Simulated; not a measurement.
# CdO monolayer under uniaxial strain along the armchair direction, normal to a, with the width clamped, part 2 of 3

Wanted: the shifts of the zone-centre modes of CdO monolayer with strain.

DFT LDA, scalar-relativistic, plane waves, PAW; PAW set soft_1.

So far: Set-up; Relaxation.

### Step 3. Tight relaxation

Phonons need small forces and stress, so the relaxation is finished with tight tolerances on 9×9×1 k points.

input.yaml

```yaml
crystal:
  lattice:
    - [3.5730685028, 0.0, 0.0]
    - [-1.7865342514, 3.0943680928, 0.0]
    - [0.0, 0.0, 23.8]
  atoms:
    - { symbol: Cd, position: [0.3333333333, 0.6666666667, 0.4201680672] }
    - { symbol: O, position: [0.6666666667, 0.3333333333, 0.4201680672] }
  periodic: [true, true, false]
kpoints:
  mp_grid: { grid: [9, 9, 1] }
hamiltonian:
  xc: lda
  pseudopotentials: { kind: paw, paw: { folder: soft_1 }, xc_functional: pbe }
scf:
  occupations: { method: fixed }
output:
  forces: true
  stress: true
  eigenvalues: true
  write_density: true
  write_potential: true
  elf: true
  volumetric_format: npy
relax:
  adjacent_minimum: "off"
  f_tol: 0.001
  max_steps: 60
  cell: { stress_2d_tol: 0.002 }
```

On the command line:

```sh
$ dft run input.yaml --threads 4 --pin off --max-ram 16384MiB --backend cpu --events-out ev --progress --plain --runs-dir out
```

Numbers of over 12 decimals in the logs are rounded to 6 here.

Log:

```text
[...]
Crystal: 2 atoms, lattice volume = 263.142 Å³
Basis set: ecut = 420 eV, 5089 PW (Γ)
Bands: 17, of which v1, the nominal top of the filled ones, is band 13 counted from 1 (12 counted from 0)
Symmetry: 12 space group operations
[...]
k-points: 12 of 81 (time reversal used)
[...]
° read free of the cell's end (the report's vacuum.weakly_bound_levels)
--- Relaxed structure (1 steps of the walk, 1 accepted, 1 SCFs on fresh bases) ---
[...]
cell:  # Å, volume = 263.1421 Å³
    - [3.573069, 0.0, 0.0]
    - [-1.786534, 3.094368, 0.0]
    - [0.0, 0.0, 23.8]
  atoms:
    - { symbol: Cd, position: [0.333333, 0.666667, 0.420168] }
    - { symbol: O, position: [0.666667, 0.333333, 0.420168] }
[key lines of the parts left out:]
SCF converged after 7 iterations
Free energy (F): -8671.852952 eV
Fermi energy:    -5.225001 eV
P = ½ c Tr σ = -0.0018 N/m
```

The job ended after 3.9 s (4 threads of Arm Neoverse V1, shared host; peak memory 0.46 GiB).

Little changed from the start: no atom moved by 0.005 Å and no cell edge by 0.1 %.

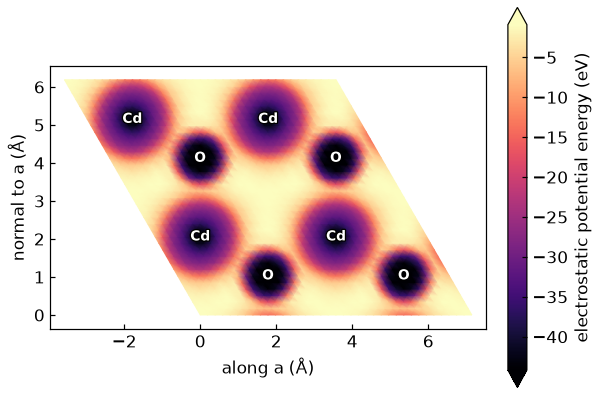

Electrostatic potential energy in the ab plane at fractional z = 0.420, with atoms of Cd and O within 0.2 Å of it. With pseudopotentials it is smooth inside the atoms' cores, unlike the true potential.

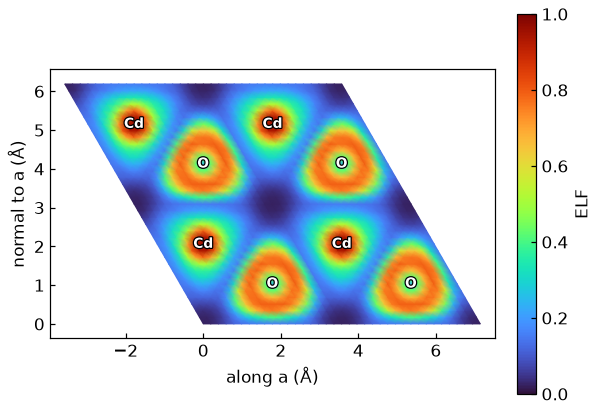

ELF in the ab plane at fractional z = 0.420, with atoms of Cd and O within 0.2 Å of it. It is the smooth field of the valence electrons, not physical close to the nuclei.

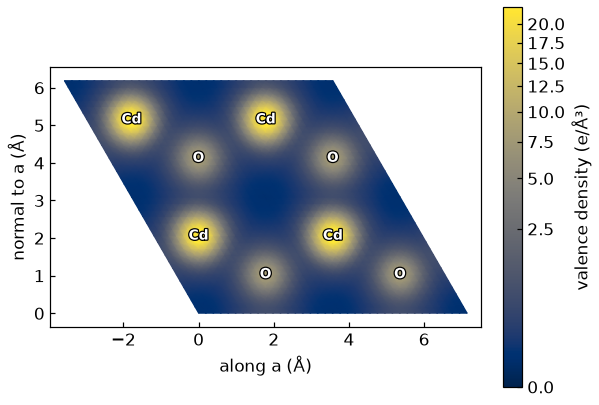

Valence density in the ab plane at fractional z = 0.420, with atoms of Cd and O within 0.2 Å of it. It is the smooth field of the valence electrons, not physical close to the nuclei. The colour scale is stretched toward low values.

The forces vanish by symmetry, within the tolerances set.

### Step 4. Zone-centre response at rest

Phonons follow from the second derivative of the energy, found here by linear response.

The modes at rest are the reference of the series.

input.yaml, the sections that differ from step 3:

```yaml
crystal:
  lattice:
    - [3.5730685027, 0.0, 0.0]
    - [-1.7865342514, 3.0943680928, 0.0]
    - [0.0, 0.0, 23.8]
  atoms:
    - { symbol: Cd, position: [0.3333333333, 0.6666666667, 0.4201680672] }
    - { symbol: O, position: [0.6666666667, 0.3333333333, 0.4201680672] }
  periodic: [true, true, false]
output:
  eigenvalues: true
phonons:
  method: dfpt
# kpoints, hamiltonian, scf: as in step 3
# relax: removed
```

Log:

```text
Warning: crystal.symmetry: narrowed to the stabiliser of the run's FFT grids — unitary ops 12 → 6. A phonons.method: dfpt run fills in the rows of the dynamical matrix that it does not solve by its symmetry operations, which is exact only for operations that map its FFT grids onto themselves: filled in by any other, the frequencies could depend on the order in which like atoms are typed, or, by more than the grids' own error, on where the crystal sits among the grids' points. Excluded: 6 operations. The run can therefore solve more perturbations, solve them on more k-points, or both, and cost more. [rest of the remark cut]
[...]
Crystal: 2 atoms, lattice volume = 263.142 Å³
Basis set: ecut = 420 eV, 5089 PW (Γ), exchange–correlation on 48×48×320 points (8 copies of the dense FFT grid, shifted against one another)
Bands: 17, of which v1, the nominal top of the filled ones, is band 13 counted from 1 (12 counted from 0)
Symmetry: 12 space group operations
k-points: 25 of 81 (irreducible under 2 space group operations, time reversal used)
[...]
SCF iter   1: F=—  HF=-8674.102147 eV  |F-HF|=—  |Δ(HF+E_count)|=         —  Δρ=5.07e-2  dr2=8.36e0  ethr=3.10e-3  ⟨swp⟩=6.1  Hψ=2123  notcnv=0  defer=47
[...]
SCF iter  12: F=-8671.852908 eV  HF=-8671.852908 eV  |F-HF|=3.09e-11  |Δ(HF+E_count)|=  7.86e-10  Δρ=1.46e-7  dr2=2.71e-11  ethr=1.00e-12  ⟨swp⟩=15.2  Hψ=4018  notcnv=0
SCF 1 converged in 12 iterations: F = -8671.852908 eV  dr2 = 2.71e-11
[...]
DFPT response loops at Γ: preconditioner auto → none (the input reference at scf.mixing.eps_inf says where Resta's filter doesn't serve); β = 0.50; Broyden in place of MSR1
SCF converged after 12 iterations
Free energy (F): -8671.852908 eV
[...]
Internal energy: -8671.852908 eV  (E = F + TS)
E sigma→0 (E₀):  -8671.852908 eV
Fermi energy:    -5.225052 eV
[...]
--- Band table (eV; the first three rows and the last of 25) ---
  k-point 0: bands = [... 9 lower, -11.6501, -7.4456, -5.2251, -5.2251, -4.5321, -1.1399 (-1.1400°), -0.0428, 0.4084]
  k-point 1: bands = [... 9 lower, -11.6242, -7.2903, -5.9472, -5.4358, -3.8445, -1.0367 (-1.0368°), 0.1610, 0.5869]
  k-point 2: bands = [... 9 lower, -11.5628, -7.0369, -6.9024, -5.9703, -2.8153, -0.7384 (-0.7384°), 0.7646, 1.1263]
  k-point 24: bands = [... 9 lower, -11.4007, -8.3618, -7.3937, -6.2730, -0.8798, 0.0292, 2.2989, 2.5668]
  ° read free of the cell's end (the report's vacuum.weakly_bound_levels)
--- Phonons (Γ-DFPT): 4 representative perturbations + reference, on 25 of 81 k-points (Σ response iterations 18) ---
  ASR residual: 3.247e-4 → 0.000e0 eV/Å²; symmetrization residual: 2.484e-5 eV/Å²
  The last average, over the group as it would stand without the narrowing to the FFT grids, took up to 3.553e-15 eV/Å² of the zone centre's force constants
  ASR residual per site (eV/Å²): 7.05e-5 3.25e-4
  Γ frequencies (cm⁻¹): 0.00 0.00 0.00 185.53 453.90 453.90
  non-analytic LO–TO correction: not included (Born effective charges unavailable; polar crystals: no LO–TO splitting at Γ)
```

It took 16 s on 4 threads; peak memory 0.7 GiB; 57 s of CPU time.

Reading the cycles: dr2 is the Hartree energy of the density residual (eV), the measure of convergence; HF is the Harris–Foulkes estimate of the energy, which meets the free energy F at convergence.

Numbers from this step:

| Property | Result |
| --- | --- |
| sum-rule residual before enforcement | 3.25e-4 eV/Å² |
| point group | -6m2 |
| highest optical mode at the zone centre (no LO-TO term) | 453.9 cm⁻¹ |
| lowest optical zone-centre mode | 185.5 cm⁻¹ |

Without the LO-TO term. Patterns of degenerate modes are one choice out of their space. Modes at Γ, with each element's share of the kinetic energy:

| mode | frequency (cm⁻¹) | symmetry | Cd % | O % |
| --- | --- | --- | --- | --- |
| 1 | 0.0 | acoustic | 88 | 12 |
| 2 | 0.0 | acoustic | 88 | 12 |
| 3 | 0.0 | acoustic | 88 | 12 |
| 4 | 185.5 | A2'' | 12 | 88 |
| 5 | 453.9 | E' | 12 | 88 |
| 6 | 453.9 | E' | 12 | 88 |

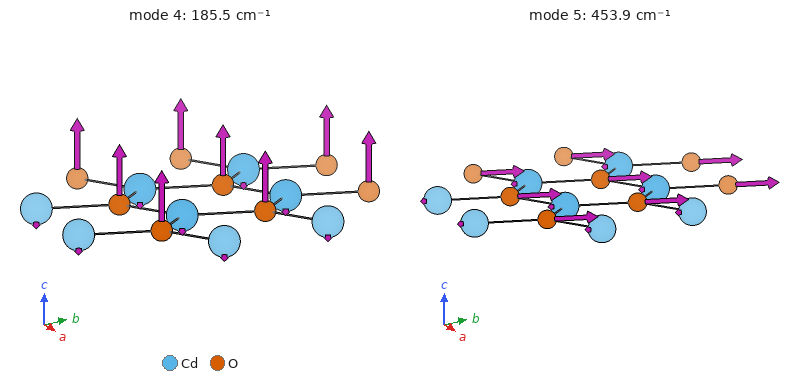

Displacement patterns of modes 4 and 5 at Γ; arrows are exaggerated. 2×2×1 cells are drawn. Some periodic images of atoms are drawn too.

Before it was imposed, the acoustic sum rule was missed by 3.2e-4 eV/Å². Small misses are needed for a sound result but don't prove that mesh and cutoff are converged. The lowest optical mode is real, 186 cm⁻¹.

### Step 5. A member of the series: uniaxial strain of +5 % along the armchair direction, normal to a, with the width clamped

The cell takes a uniaxial strain of +5 % along the armchair direction, normal to a, with the width clamped. The cell is held, and the atoms relax in it.

input.yaml, the sections that differ from step 4:

```yaml
crystal:
  lattice:
    - [3.5730685027, 0.0, 0.0]
    - [-1.7865342514, 3.2490864974, 0.0]
    - [0.0, 0.0, 23.8]
  atoms:
    - { symbol: Cd, position: [0.3370298093, 0.6740596185, 0.4201680672] }
    - { symbol: O, position: [0.6629701907, 0.3259403815, 0.4201680672] }
  periodic: [true, true, false]
scf:
  occupations: { method: gaussian, width: 0.02 }
output:
  forces: true
  stress: true
  eigenvalues: true
relax:
  adjacent_minimum: "off"
  f_tol: 0.001
  max_steps: 60
# kpoints, hamiltonian: as in step 4
# phonons: removed
```

Log:

```text
[...]
--- Relaxed structure (5 steps of the walk, 5 accepted, 0 SCFs on fresh bases) ---
  F+E_penalty+E_count = -8671.79201846 eV   max|allowed force component| = 1.800e-5 eV/Å
  cell:  # Å, volume = 276.2992 Å³
    - [3.5730685027, 2.7492887085641517e-11, 0.0]
    - [-1.786534251375, 3.249086, 0.0]
    - [0.0, 0.0, 23.8]
  atoms:
    - { symbol: Cd, position: [0.337780, 0.675560, 0.420168] }
    - { symbol: O, position: [0.662220, 0.324440, 0.420168] }
[key lines of the parts left out:]
SCF converged after 3 iterations
Free energy (F): -8671.792018 eV
Fermi energy:    -5.067678 eV
P = ½ c Tr σ = -2.9735 N/m
```

Run time: 13 s. Hardware: 4 threads; peak memory 0.52 GiB; 50 s of CPU time.

Relaxation path:

| step | energy less that of the first step (eV) | largest force component (eV/Å) |
| --- | --- | --- |
| 1 | 0.0000 | 0.0817 |
| 2 | -0.0002 | 0.0509 |
| 3 | -0.0004 | 0.0015 |
| 4 | -0.0004 | 0.0015 |
| 5 | -0.0004 | 0.0000 |

The run keeps the 4 symmetry operations that it works with, so distortions that break them were not tested.

Numbers from this step:

```yaml
gap_on_the_k_mesh: 0.6021 eV
area_per_atom: 5.805 Å²
```

The largest force component left is 0.023 meV/Å.

### Step 6. Modes of this member: uniaxial strain of +5 % along the armchair direction, normal to a, with the width clamped

The zone-centre modes follow for uniaxial strain of +5 % along the armchair direction, normal to a, with the width clamped.

input.yaml, the sections that differ from step 5:

```yaml
crystal:
  lattice:
    - [3.5730685027, 0.0, 0.0]
    - [-1.7865342514, 3.2490864974, 0.0]
    - [0.0, 0.0, 23.8]
  atoms:
    - { symbol: Cd, position: [0.337779902, 0.675559804, 0.4201680672] }
    - { symbol: O, position: [0.662220098, 0.324440196, 0.4201680672] }
  periodic: [true, true, false]
scf:
  occupations: { method: fixed }
output:
  eigenvalues: true
phonons:
  method: dfpt
# kpoints, hamiltonian: as in step 5
# relax: removed
```

Log:

```text
[...]
Crystal: 2 atoms, lattice volume = 276.299 Å³
Basis set: ecut = 420 eV, 5369 PW (Γ), exchange–correlation on 60×60×320 points (8 copies of the dense FFT grid, shifted against one another)
Bands: 17, of which v1, the nominal top of the filled ones, is band 13 counted from 1 (12 counted from 0)
Symmetry: 4 space group operations
k-points: 25 of 81 (irreducible under 2 space group operations, time reversal used)
[...]
SCF iter   1: F=—  HF=-8674.061461 eV  |F-HF|=—  |Δ(HF+E_count)|=         —  Δρ=4.94e-2  dr2=8.61e0  ethr=3.10e-3  ⟨swp⟩=5.7  Hψ=2112  notcnv=0  defer=45
[...]
SCF iter  12: F=-8671.791976 eV  HF=-8671.791976 eV  |F-HF|=1.09e-11  |Δ(HF+E_count)|=  1.75e-10  Δρ=5.80e-8  dr2=3.34e-12  ethr=1.00e-12  ⟨swp⟩=15.6  Hψ=3451  notcnv=0
SCF 1 converged in 12 iterations: F = -8671.791976 eV  dr2 = 3.34e-12
[...]
SCF converged after 12 iterations
Free energy (F): -8671.791976 eV
[...]
Internal energy: -8671.791976 eV  (E = F + TS)
E sigma→0 (E₀):  -8671.791976 eV
Fermi energy:    -5.368776 eV
[...]
--- Band table (eV; the first three rows and the last of 25) ---
  k-point 0: bands = [... 9 lower, -11.8187, -7.2498, -5.6665, -5.3688, -4.7667, -1.1802 (-1.1802°), -0.0587, 0.3974]
  k-point 1: bands = [... 9 lower, -11.7980, -7.1192, -6.3474, -5.5504, -4.1076, -1.0939 (-1.0940°), 0.1258, 0.5584]
  k-point 2: bands = [... 9 lower, -11.7496, -7.3794, -6.7869, -6.0078, -3.0874, -0.8491 (-0.8491°), 0.6725, 1.0440]
  k-point 24: bands = [... 9 lower, -11.5085, -8.3476, -7.4269, -6.2457, -1.1780, 0.0037, 1.9891, 2.3978]
  ° read free of the cell's end (the report's vacuum.weakly_bound_levels)
[...]
ASR residual: 1.038e-4 → 0.000e0 eV/Å²; symmetrization residual: 9.235e-6 eV/Å²
[...]
ASR residual per site (eV/Å²): 4.04e-5 1.04e-4
  Γ frequencies (cm⁻¹): 0.00 0.00 0.00 211.63 360.03 408.75
[...]
```

Elapsed: 23 s, on 4 threads; peak memory 0.75 GiB.

Numbers from this step:

```
sum-rule residual before enforcement                    : 1.04e-4 eV/Å²
point group                                             : mm2
highest optical mode at the zone centre (no LO-TO term) : 408.8 cm⁻¹
lowest optical zone-centre mode                         : 211.6 cm⁻¹
```

Without the LO-TO term. Patterns of degenerate modes are one choice out of their space. The modes at Γ (shares of kinetic energy by element, %):

| mode | frequency (cm⁻¹) | symmetry | Cd % | O % |
| --- | --- | --- | --- | --- |
| 1 | 0.0 | acoustic | 88 | 12 |
| 2 | 0.0 | acoustic | 88 | 12 |
| 3 | 0.0 | acoustic | 88 | 12 |
| 4 | 211.6 | B1 | 12 | 88 |
| 5 | 360.0 | B2 | 12 | 88 |
| 6 | 408.8 | A1 | 12 | 88 |

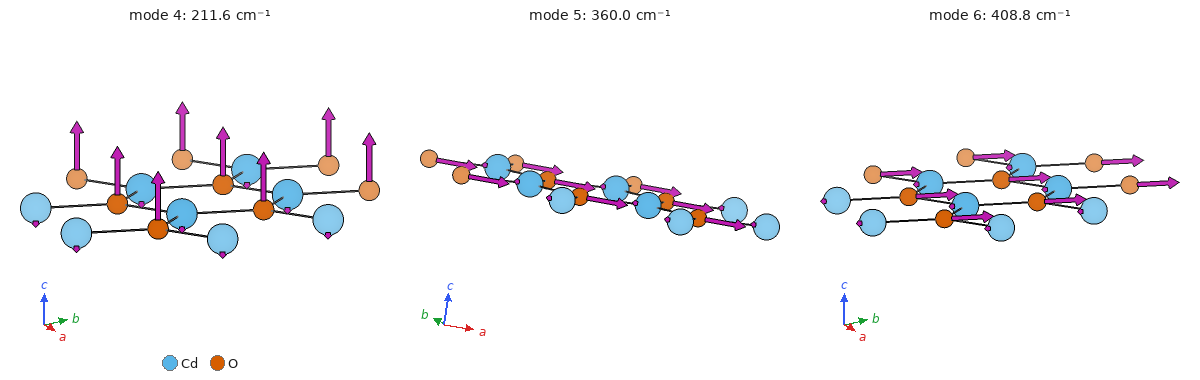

Displacement patterns of modes 4, 5 and 6 at Γ; arrows are exaggerated. 2×2×1 cells are drawn. Some periodic images of atoms are drawn too.

The lowest optical mode is real, 212 cm⁻¹, and the highest lies at 408.8 cm⁻¹.

Between step 4 and this run (strain 5 %) the value for the highest optical mode at the zone centre (no LO-TO term) moves from 454 cm⁻¹ to 409 cm⁻¹ (-10 %).

### Step 7. Relaxation of a member: uniaxial strain of -3 % along the armchair direction, normal to a, with the width clamped

The cell takes a uniaxial strain of -3 % along the armchair direction, normal to a, with the width clamped. The cell is held, and the atoms relax in it.

input.yaml, the sections that differ from step 6:

```yaml
crystal:
  lattice:
    - [3.5730685027, 0.0, 0.0]
    - [-1.7865342514, 3.0015370501, 0.0]
    - [0.0, 0.0, 23.8]
  atoms:
    - { symbol: Cd, position: [0.3310193889, 0.6620387777, 0.4201680672] }
    - { symbol: O, position: [0.6689806111, 0.3379612223, 0.4201680672] }
  periodic: [true, true, false]
scf:
  occupations: { method: gaussian, width: 0.02 }
output:
  forces: true
  stress: true
  eigenvalues: true
relax:
  adjacent_minimum: "off"
  f_tol: 0.001
  max_steps: 60
# kpoints, hamiltonian: as in step 6
# phonons: removed
```

Log:

```text
[...]
Crystal: 2 atoms, lattice volume = 255.248 Å³
Basis set: ecut = 420 eV, 4941 PW (Γ)
Bands: 17, of which v1, the nominal top of the filled ones, is band 13 counted from 1 (12 counted from 0)
Symmetry: 4 space group operations
[...]
k-points: 25 of 81 (time reversal used)
[...]
--- Relaxed structure (5 steps of the walk, 5 accepted, 0 SCFs on fresh bases) ---
  F+E_penalty+E_count = -8671.83060344 eV   max|allowed force component| = 2.393e-4 eV/Å
  cell:  # Å, volume = 255.2478 Å³
    - [3.5730685027, 2.9760341689443633e-11, 0.0]
    - [-1.786534251375, 3.001537, 0.0]
    - [0.0, 0.0, 23.8]
  atoms:
    - { symbol: Cd, position: [0.329727, 0.659454, 0.420168] }
    - { symbol: O, position: [0.670273, 0.340546, 0.420168] }
[key lines of the parts left out:]
SCF converged after 5 iterations
Free energy (F): -8671.830603 eV
Fermi energy:    -4.676113 eV
P = ½ c Tr σ = 2.1711 N/m
```

Run time: 12 s. Hardware: 4 threads; peak memory 0.51 GiB; 46 s of CPU time.

(Continued in part 3 of 3.)

[Logs are printed without paths, hosts, clocks, repeated set-up lines and the standing remarks that a program may print on its own settings, such as how far it seeks lower states.]

[Hosts, paths, dates, database ids (printed as entryN), source tags and the programs' standing remarks are cut or masked in the printed files.]
